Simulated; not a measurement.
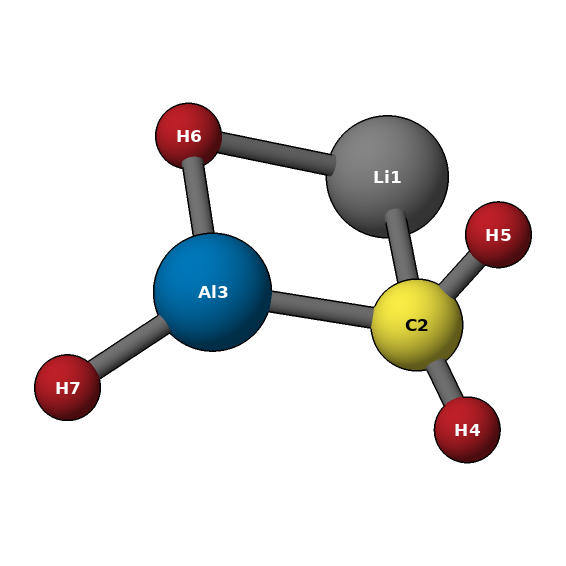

The questions are on Mulliken charges. The geometry was computed by an optimisation with PBE0-D4/def2-TZVP. No frequency run is at hand to confirm it as a minimum. Level of theory: RKS PBE0-D4/def2-TZVP.

### Which atom carries the highest charge (most positive or least negative)?

Li1 (0.70 e).

### And the lowest?

C2 (−0.86 e).

Give the Mulliken charges atom by atom.

```json
{"atom": "Li1", "value (e)": "0.70"}
{"atom": "C2", "value (e)": "−0.86"}
{"atom": "Al3", "value (e)": "0.26"}
{"atom": "H4", "value (e)": "0.14"}
{"atom": "H5", "value (e)": "0.12"}
{"atom": "H6", "value (e)": "−0.24"}
{"atom": "H7", "value (e)": "−0.11"}
```

Mulliken values depend strongly on the basis set and can even reverse the polarity of a bond.

Time and hardware: the PBE0-D4/def2-TZVP run behind this (7 atoms in its input) took 14 s of wall time on 2 threads of Arm Neoverse V1. The host was shared, so the time is rough. The program was a development build.
